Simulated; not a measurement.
Single-point calculation, with input and output: Hf

Hf (slab, 10 atoms in the cell), computed with DFT, PBE, plane waves, PAW, no spin polarisation.

Figures and captions count atoms from 1; the log counts them from 0 in places.

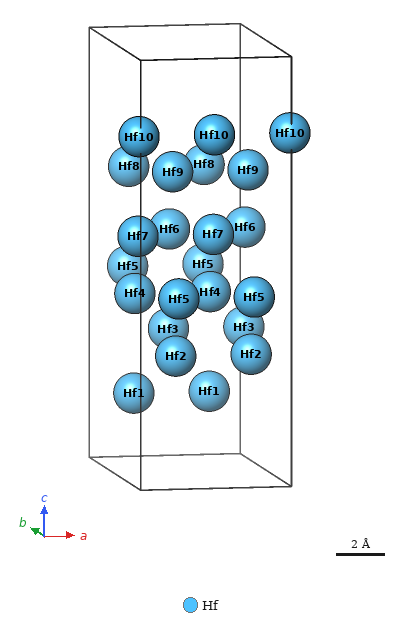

Figure 1. The structure (spheres-only view of the 2 × 1 repeat of the cell, with the vacuum cut short, seen slightly off an axis; atoms are numbered from 1 in the order of the input). An atom can appear more than once, as a periodic image.

## Input file
```yaml
crystal:
  lattice:
    - [3.2047644767, 0.0, 0.0]
    - [-1.6023822384, 5.7778219891, 0.0]
    - [0.0, 0.0, 26.7654821185]
  atoms:
    - { symbol: Hf, position: [0.2499848275, 0.4999696551, 0.2802116535] }
    - { symbol: Hf, position: [0.5961270026, 0.1922540051, 0.3560007385] }
    - { symbol: Hf, position: [0.8653554376, 0.7307108751, 0.3711585555] }
    - { symbol: Hf, position: [0.2114976126, 0.4229952252, 0.4469476405] }
    - { symbol: Hf, position: [0.4807260476, 0.9614520952, 0.4621054575] }
    - { symbol: Hf, position: [0.8268682226, 0.6537364453, 0.5378945425] }
    - { symbol: Hf, position: [0.0960966576, 0.1921933153, 0.5530523595] }
    - { symbol: Hf, position: [0.4422388327, 0.8844776653, 0.6288414445] }
    - { symbol: Hf, position: [0.7114672677, 0.4229345353, 0.6439992615] }
    - { symbol: Hf, position: [0.0576094427, 0.1152188854, 0.7197883465] }
basis:
  ecutwfc: 420
  xc_grid: 3
kpoints:
  mp_grid: { grid: [11, 6, 1] }
hamiltonian:
  xc: pbe
scf:
  occupations: { method: gaussian, width: 0.1 }
output:
  forces: true
  eigenvalues: true
efield:
  axis: 3
  dipole_correction: true
  ramp_width: 0.04
```

Launch command:
```bash
dft run input.yaml --threads 4 --pin off --max-ram 10240MiB --backend cpu --events-out ev --progress --plain --runs-dir out
```

## Log
```
Warning: crystal.symmetry: narrowed to the stabiliser of the k-point mesh — unitary ops 2 → 1; excluded 1 operation that carries a point of the 11×6×1 mesh (shift [0, 0, 0]) off the mesh (the run samples exactly the mesh kpoints.mp_grid names, as under crystal.symmetry.detect: false, and its converged state has the mesh's symmetry, not the crystal's; ε∞, the Born charges and the force constants of a linear response (`dielectric:` by the response, `phonons.method: dfpt`) are averaged over those of the crystal's operations that the state keeps within a tolerance, where `mesh_tensors`, `unaveraged_element` or `gamma_mean_max_change_ev_ang2` stands beside them; a row that `dielectric.field_direction` solves alone is averaged likewise, with nothing beside; a Γ-centred mesh of equal divisions is mapped onto itself by every operation and keeps the whole group, as does a half-shifted one under kpoints.further_shifts: images)
Engine: dft, aarch64-unknown-linux-gnu
Pseudopotentials: kind: paw
Pseudopotential: Hf, paw, valence charge 26, recommended cutoff 420 eV (normal), Hf.paw
Functional definition: PBE
  parameter kappa = 0.804
  parameter beta = 0.06672455060314922
  exchange = pbe_x(kappa = kappa, mu = beta*pi^2/3)
  correlation = pbe_c(beta = beta)
Crystal: 10 atoms, lattice volume = 495.605 Å³
Basis set: ecut = 420 eV, 9651 PW (Γ), exchange–correlation on 72×135×540 points (27 copies of the dense FFT grid, shifted against one another)
Bands: 156, of which v1, the nominal top of the filled ones, is band 130 counted from 1 (129 counted from 0)
Symmetry: 1 space group operations
k-points: 34 of 66 (time reversal used)
Non-local potential: Hf, projectors of the file, l = 0: 3, l = 1: 2, l = 2: 2, l = 3: 3
PAW form: soft (Blöchl's): semilocal exchange-correlation on the pseudo side does not see the compensation charge
PAW one-centre angular grid: Hf, 590 points (default); XC on 64 Gauss nodes
Initial density: superposition of atomic densities (neutral atoms: chi_scale 0, normalization atom), corrected by the library's trained network
Initial wavefunctions: pseudopotential atomic-orbital guess
Functional: x = pbe(κ = 0.804, μ = 0.2195149727645171), c = pbe(β = 0.06672455060314922)
SCF iter   1: F=—  HF=-157207.993683 eV  |F-HF|=—  |Δ(HF+E_count)|=         —  Δρ=5.30e-3  dr2=3.02e0  ethr=1.77e-3  p=-0.000 e·Å  D=-2.11e-12 V/Å  ΔV_dip=0.00 eV  dr2_dipole=8.67e-7  V_vac-E_F(+/−)=3.65/3.65 eV  ⟨swp⟩=4.7  Hψ=16422  notcnv=0  defer=21
efield: sawtooth ramp at fractional position 0.9800 (placed from the atoms, in the widest stretch of the axis that holds none; the zero of the levels goes with the place), width 0.0400; the density the first Hamiltonian is built on has a dipole p = -0.000 e·Å; the dipole correction subtracts the counter field D = -2.11e-12 V/Å, which shifts the + side's vacuum level by +0.00 eV against the − side's; the planar-averaged density in the ramp window peaks in size at 2.9e-5 e/Å³
preconditioner: auto → LDOS  [metal: Δε(μ)=0.026 eV  Ē_g=16.799 eV  σ=0.100 eV  W_gap=0.14  n_scr=120 (ndim 8)  ℏωp=25.8 eV  f_vac=0.485  D(μ)=11.82/eV (n_scr^D=58)  β→1.0]
SCF iter   2: F=—  HF=-157207.898580 eV  |F-HF|=—  |Δ(HF+E_count)|=   9.51e-2  Δρ=1.58e-3  dr2=2.27e-2  ethr=1.16e-3  p=-0.000 e·Å  D=-6.33e-6 V/Å  ΔV_dip=0.00 eV  dr2_dipole=1.96e-6  V_vac-E_F(+/−)=3.28/3.28 eV  ⟨swp⟩=2.0  Hψ=6400  notcnv=0  defer=493
SCF iter   3: F=—  HF=-157207.897709 eV  |F-HF|=—  |Δ(HF+E_count)|=   8.71e-4  Δρ=1.03e-3  dr2=1.81e-2  ethr=8.73e-6  p=0.000 e·Å  D=3.83e-6 V/Å  ΔV_dip=-0.00 eV  dr2_dipole=6.44e-7  V_vac-E_F(+/−)=3.27/3.27 eV  ⟨swp⟩=2.9  Hψ=9779  notcnv=0  defer=509
SCF iter   4: F=—  HF=-157207.895521 eV  |F-HF|=—  |Δ(HF+E_count)|=   2.19e-3  Δρ=2.82e-4  dr2=3.21e-3  ethr=6.94e-6  p=0.000 e·Å  D=1.52e-6 V/Å  ΔV_dip=-0.00 eV  dr2_dipole=1.10e-7  V_vac-E_F(+/−)=3.25/3.25 eV  ⟨swp⟩=2.0  Hψ=8870  notcnv=0  defer=509
SCF iter   5: F=—  HF=-157207.895418 eV  |F-HF|=—  |Δ(HF+E_count)|=   1.03e-4  Δρ=1.19e-4  dr2=1.87e-4  ethr=1.24e-6  p=0.000 e·Å  D=2.23e-6 V/Å  ΔV_dip=-0.00 eV  dr2_dipole=1.60e-9  V_vac-E_F(+/−)=3.22/3.22 eV  ⟨swp⟩=2.0  Hψ=6899  notcnv=0  defer=509
SCF iter   6: F=—  HF=-157207.895376 eV  |F-HF|=—  |Δ(HF+E_count)|=   4.15e-5  Δρ=4.35e-5  dr2=3.94e-5  ethr=7.20e-8  p=0.000 e·Å  D=1.99e-6 V/Å  ΔV_dip=-0.00 eV  dr2_dipole=8.34e-10  V_vac-E_F(+/−)=3.22/3.22 eV  ⟨swp⟩=2.0  Hψ=9031  notcnv=0  defer=509
SCF iter   7: F=—  HF=-157207.895327 eV  |F-HF|=—  |Δ(HF+E_count)|=   4.98e-5  Δρ=2.10e-5  dr2=6.23e-6  ethr=1.52e-8  p=0.000 e·Å  D=1.00e-6 V/Å  ΔV_dip=-0.00 eV  dr2_dipole=6.49e-11  V_vac-E_F(+/−)=3.21/3.21 eV  ⟨swp⟩=2.1  Hψ=9485  notcnv=0  defer=283
SCF iter   8: F=—  HF=-157207.895326 eV  |F-HF|=—  |Δ(HF+E_count)|=   3.73e-7  Δρ=1.22e-5  dr2=2.52e-6  ethr=2.40e-9  p=0.000 e·Å  D=6.97e-7 V/Å  ΔV_dip=-0.00 eV  dr2_dipole=1.15e-10  V_vac-E_F(+/−)=3.20/3.20 eV  ⟨swp⟩=2.0  Hψ=9262  notcnv=0  defer=281
SCF iter   9: F=-157207.895326 eV  HF=-157207.895326 eV  |F-HF|=5.96e-8  |Δ(HF+E_count)|=   2.30e-7  Δρ=3.70e-6  dr2=6.32e-8  ethr=3.85e-11  p=0.000 e·Å  D=2.79e-7 V/Å  ΔV_dip=-0.00 eV  dr2_dipole=9.52e-12  V_vac-E_F(+/−)=3.20/3.20 eV  ⟨swp⟩=11.7  Hψ=31483  notcnv=0
SCF 1 converged in 9 iterations: F = -157207.895326 eV  dr2 = 6.32e-8
  greatest PAW one-centre occupation: 0.999 electrons in one spin orbital (limit 2), on the Hf atom at site 0 (counted from 0), in its partial waves of l = 0
SCF converged after 9 iterations
Free energy (F): -157207.895326 eV
Harris-Foulkes:  -157207.895326 eV  (|F-HF|=5.96e-8)
Internal energy: -157207.830276 eV  (E = F + TS)
E sigma→0 (E₀):  -157207.862801 eV
Entropy (-TS):   -0.065050 eV (-6.505 meV/atom)
Fermi energy:    7.281400 eV
Dipole field:    D = -0.000002 V/Å  (p = -0.000006 e·Å, saw-weighted, corrected)
Work function:   Φ+ = 3.1994 eV   Φ− = 3.1994 eV
Levels:          The Fermi level and band energies are counted from a zero that moves with the ramp; work functions are not
--- Per-component energies (eV) ---
  E_band       = -2948.978786
  E_kinetic    = 4226.445301
  E_local      = -475701.404712  (includes V_loc(G=0)·N_el)
  E_nonlocal   = -12445.213809
  E_hartree    = 234697.577693
  E_xc         = -2991.926913
  E_vxc        = -2649.333738  (∫ρ·V_xc dr)
  E_paw        = -69274.740078  (= ΣΔE_a)
  E_vpaw       = 14225.437056  (= ΣTr[D̂ρ^β])
  E_aug_tail   = -0.000012  (compensation charges beyond the density's cutoff)
  E_efield     = 0.000000  (sawtooth field / dipole correction)
  E_vefield    = 0.000000  (∫n·V_field dr)
  E_ewald      = 164281.432254
  E_smearing   = -0.065050  (= −TS)
  E_closure    = -0.000000  (closes the sum)
  Σ components = -157207.895326   (vs F -157207.895326, Δ=0.00e0)
--- Forces (eV/Å), atoms counted from 1 ---
  atom   1  Hf     0.00155182    -0.03557856     1.25601088
  atom   2  Hf    -0.00282011     0.56000657    -0.54458647
  atom   3  Hf     0.00090403    -0.47506258    -0.55987502
  atom   4  Hf    -0.00217673    -0.02991838    -0.00084436
  atom   5  Hf     0.00190463     0.00712569    -0.06105517
  atom   6  Hf    -0.00190491    -0.00712688     0.06105509
  atom   7  Hf     0.00217660     0.02992008     0.00084501
  atom   8  Hf    -0.00090451     0.47505856     0.55987676
  atom   9  Hf     0.00281968    -0.56000431     0.54458372
  atom  10  Hf    -0.00155179     0.03557850    -1.25600869
  max |Σ_I F_I| component: 1.75e-6 eV/Å
--- Band table (eV; the first three rows and the last of 34) ---
  k-point 0: bands = ["-55.4385", "-55.4385", "-54.6493", "-54.6472", "-54.6093", "-54.5901", "-54.5679", "-54.5665", "-54.5479", "-54.5360", "-24.1954", "-24.1952", "-24.1451", "-24.1451", "-23.7213", "-23.7213", "-23.6987", "-23.6162", "-23.6064", "-23.5934", "-23.5273", "-23.4084", "-23.2381", "-23.1994", "-23.1919", "-23.1556", "-23.1365", "-23.1262", "-23.0860", "-23.0840", "-23.0769", "-23.0733", "-23.0367", "-23.0326", "-22.9999", "-22.9822", "-22.9720", "-22.9449", "-22.9189", "-22.9013", "-5.4892", "-5.4892", "-5.4887", "-5.4887", "-5.4053", "-5.4053", "-5.4038", "-5.4038", "-5.3935", "-5.3935", "-5.3845", "-5.3845", "-5.3499", "-5.3499", "-4.6357", "-4.6357", "-4.6256", "-4.6254", "-4.6174", "-4.6173", "-4.6138", "-4.6138", "-4.6120", "-4.6117", "-4.6112", "-4.6104", "-4.5952", "-4.5949", "-4.5914", "-4.5851", "-4.5809", "-4.5803", "-4.5763", "-4.5746", "-4.5708", "-4.5670", "-4.5669", "-4.5662", "-4.5641", "-4.5634", "-4.5628", "-4.5580", "-4.5534", "-4.5520", "-4.5454", "-4.5454", "-4.5441", "-4.5420", "-4.5417", "-4.5375", "-4.5374", "-4.5369", "-4.5366", "-4.5355", "-4.5320", "-4.5272", "-4.5259", "-4.5245", "-4.5233", "-4.5201", "-4.5184", "-4.5167", "-4.5086", "-4.5086", "-4.5058", "-4.4996", "-4.4980", "-4.4973", "-4.4736", "-4.4733", "0.3113", "1.2001", "2.3026", "3.2871", "3.8893", "4.0183", "4.2952", "4.3098", "4.5266", "4.6189", "6.0160", "6.0622", "6.1835", "6.3341", "6.6281", "6.9094", "7.2625", "7.3190", "7.3455", "7.4130", "7.8326", "8.0062", "8.0436", "8.2399", "8.3558", "8.4200", "8.4462", "8.5061", "8.6740", "8.7218", "8.8165", "8.9890", "9.0016", "9.0714", "9.1813", "9.1885", "9.2364", "9.2630", "9.5253", "9.7056", "9.8963", "9.9851", "10.1317", "10.2125", "10.2717", "10.3416"]
  k-point 1: bands = ["-55.4385", "-55.4385", "-54.6478", "-54.6461", "-54.6080", "-54.5907", "-54.5696", "-54.5668", "-54.5508", "-54.5346", "-24.1937", "-24.1936", "-24.1455", "-24.1454", "-23.7214", "-23.7214", "-23.6696", "-23.6207", "-23.5646", "-23.5559", "-23.5034", "-23.4065", "-23.2891", "-23.2206", "-23.1865", "-23.1542", "-23.1413", "-23.1331", "-23.0960", "-23.0881", "-23.0761", "-23.0568", "-23.0459", "-23.0254", "-23.0208", "-22.9951", "-22.9656", "-22.9509", "-22.9466", "-22.9065", "-5.4892", "-5.4892", "-5.4887", "-5.4887", "-5.4053", "-5.4053", "-5.4038", "-5.4038", "-5.3935", "-5.3935", "-5.3845", "-5.3845", "-5.3499", "-5.3499", "-4.6362", "-4.6361", "-4.6259", "-4.6257", "-4.6176", "-4.6175", "-4.6144", "-4.6143", "-4.6131", "-4.6124", "-4.6108", "-4.6099", "-4.5957", "-4.5954", "-4.5927", "-4.5858", "-4.5828", "-4.5796", "-4.5763", "-4.5746", "-4.5710", "-4.5679", "-4.5678", "-4.5663", "-4.5647", "-4.5644", "-4.5630", "-4.5599", "-4.5530", "-4.5522", "-4.5446", "-4.5438", "-4.5426", "-4.5425", "-4.5400", "-4.5380", "-4.5374", "-4.5367", "-4.5338", "-4.5335", "-4.5319", "-4.5274", "-4.5274", "-4.5244", "-4.5221", "-4.5213", "-4.5152", "-4.5148", "-4.5097", "-4.5061", "-4.5049", "-4.4991", "-4.4984", "-4.4973", "-4.4735", "-4.4732", "0.4986", "1.3680", "2.4365", "3.3737", "3.6223", "3.8468", "4.0272", "4.2540", "4.5699", "4.9011", "5.9063", "6.1143", "6.1601", "6.4325", "6.5459", "6.8861", "7.1292", "7.3974", "7.4359", "7.4971", "7.7932", "7.8338", "8.0843", "8.1439", "8.2005", "8.2763", "8.4109", "8.4368", "8.5615", "8.5638", "8.6965", "8.7263", "8.8662", "8.9963", "9.0117", "9.0831", "9.3088", "9.3195", "9.4613", "9.6088", "9.7131", "9.9269", "10.0784", "10.3450", "10.3669", "10.4317"]
  k-point 2: bands = ["-55.4385", "-55.4385", "-54.6446", "-54.6435", "-54.6049", "-54.5927", "-54.5723", "-54.5681", "-54.5553", "-54.5330", "-24.1906", "-24.1905", "-24.1462", "-24.1461", "-23.7216", "-23.7216", "-23.6010", "-23.5862", "-23.4902", "-23.4777", "-23.4578", "-23.3880", "-23.3432", "-23.2729", "-23.2326", "-23.1763", "-23.1704", "-23.1450", "-23.1281", "-23.0975", "-23.0909", "-23.0660", "-23.0414", "-23.0366", "-23.0193", "-22.9946", "-22.9825", "-22.9720", "-22.9522", "-22.9217", "-5.4892", "-5.4892", "-5.4887", "-5.4887", "-5.4053", "-5.4053", "-5.4038", "-5.4038", "-5.3935", "-5.3935", "-5.3845", "-5.3845", "-5.3499", "-5.3499", "-4.6372", "-4.6371", "-4.6265", "-4.6263", "-4.6179", "-4.6178", "-4.6158", "-4.6155", "-4.6141", "-4.6136", "-4.6109", "-4.6101", "-4.5966", "-4.5963", "-4.5942", "-4.5871", "-4.5859", "-4.5785", "-4.5750", "-4.5746", "-4.5723", "-4.5712", "-4.5679", "-4.5667", "-4.5665", "-4.5657", "-4.5630", "-4.5628", "-4.5540", "-4.5506", "-4.5448", "-4.5426", "-4.5414", "-4.5398", "-4.5397", "-4.5377", "-4.5356", "-4.5353", "-4.5326", "-4.5312", "-4.5292", "-4.5290", "-4.5273", "-4.5245", "-4.5201", "-4.5182", "-4.5129", "-4.5123", "-4.5094", "-4.5058", "-4.5017", "-4.4991", "-4.4976", "-4.4973", "-4.4737", "-4.4728", "1.0337", "1.8348", "2.7508", "2.7984", "3.3068", "3.5725", "3.8263", "4.4324", "4.7304", "4.9474", "5.6127", "5.9348", "6.4012", "6.4290", "6.6422", "6.8327", "7.0152", "7.3509", "7.5852", "7.6192", "7.6508", "7.7884", "7.8291", "7.8832", "7.9942", "8.2090", "8.2625", "8.3346", "8.3861", "8.4635", "8.4888", "8.5358", "8.6557", "8.7267", "8.7582", "8.7689", "8.9594", "9.4019", "9.4100", "9.4880", "9.7953", "10.0170", "10.1950", "10.5256", "10.5469", "10.6862"]
  k-point 33: bands = ["-55.4220", "-55.4220", "-54.6247", "-54.6246", "-54.5819", "-54.5701", "-54.5575", "-54.5574", "-54.5331", "-54.5303", "-24.1400", "-24.1399", "-24.1035", "-24.1035", "-24.0958", "-24.0957", "-23.6238", "-23.6030", "-23.5744", "-23.5566", "-23.5228", "-23.4966", "-23.4451", "-23.4283", "-23.3956", "-23.3063", "-23.2888", "-23.2663", "-23.2302", "-23.2202", "-23.2071", "-23.1739", "-23.1620", "-23.0966", "-23.0872", "-23.0771", "-23.0650", "-23.0547", "-23.0422", "-23.0288", "-5.4885", "-5.4885", "-5.4879", "-5.4879", "-5.4129", "-5.4129", "-5.4112", "-5.4112", "-5.3875", "-5.3875", "-5.3677", "-5.3677", "-5.3591", "-5.3591", "-4.6359", "-4.6358", "-4.6248", "-4.6242", "-4.6210", "-4.6205", "-4.6142", "-4.6138", "-4.6126", "-4.6110", "-4.6045", "-4.6045", "-4.5971", "-4.5969", "-4.5882", "-4.5821", "-4.5807", "-4.5799", "-4.5787", "-4.5737", "-4.5712", "-4.5699", "-4.5680", "-4.5642", "-4.5621", "-4.5574", "-4.5565", "-4.5558", "-4.5530", "-4.5503", "-4.5494", "-4.5471", "-4.5465", "-4.5441", "-4.5420", "-4.5408", "-4.5397", "-4.5368", "-4.5316", "-4.5296", "-4.5274", "-4.5243", "-4.5232", "-4.5214", "-4.5211", "-4.5185", "-4.5159", "-4.5143", "-4.5099", "-4.5091", "-4.5084", "-4.5082", "-4.5031", "-4.5000", "-4.4813", "-4.4810", "3.6840", "3.8288", "4.1730", "4.5342", "4.6361", "4.8734", "5.0794", "5.1640", "5.2382", "5.5861", "5.7662", "5.9965", "6.0803", "6.2120", "6.2601", "6.4614", "6.5402", "6.5837", "6.7403", "6.8927", "7.0737", "7.2782", "7.4908", "7.7685", "7.8992", "7.9577", "8.1070", "8.2381", "8.3954", "8.5013", "8.5835", "8.7692", "8.8929", "9.0236", "9.1574", "9.5872", "9.9973", "10.0316", "10.1799", "10.4205", "10.5167", "10.9498", "11.0132", "11.2059", "11.8991", "12.3098"]
```

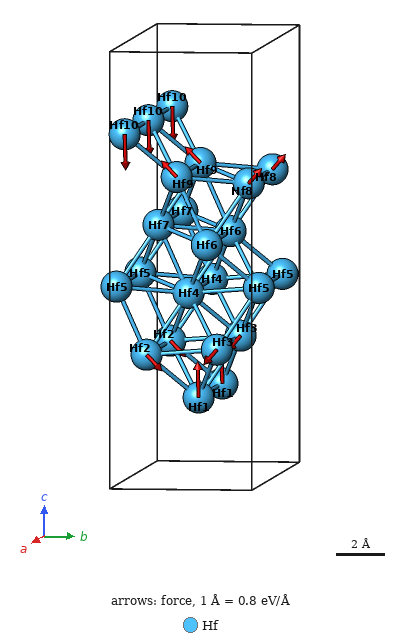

Figure 2. Forces on the atoms as red arrows (ball-and-stick view of the 2 × 1 repeat of the cell, with the vacuum cut short, seen slightly off an axis; atoms are numbered from 1 in the order of the input); the smallest are left out. The largest act on Hf1, Hf10 (1.26 eV/Å); Hf2, Hf9 (0.78 eV/Å); Hf3, Hf8 (0.73 eV/Å). The geometry is not a stationary point of this energy.

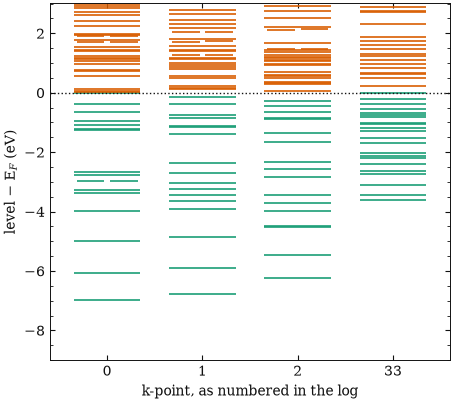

Figure 3. Kohn–Sham levels near the Fermi level (dotted) at the few k-points that the log prints; levels within 0.02 eV of each other stand side by side. The system is metallic on the full mesh.

## Key numbers

| quantity | value |
| --- | --- |
| outcome | converged |
| electrons treated | 260 |
| free energy | −157207.8953 eV |
| Fermi energy | 7.281 eV |
| gap on the k-point mesh | none (metallic) |
| largest force (length of the vector) | 1.257 eV/Å |
| hardware | 4 threads of Arm Neoverse V1, 24 GiB of memory available, shared host |
| wall time | 94 s (CPU time 6.3 min) |
| peak memory | 2.9 GiB |

## Notes

Settings chosen away from the usual ones: basis.xc_grid set to 3. Warnings of the run: the k-point mesh lowers the symmetry that the run can use. Spin–orbit coupling is left out, which matters for Hf.
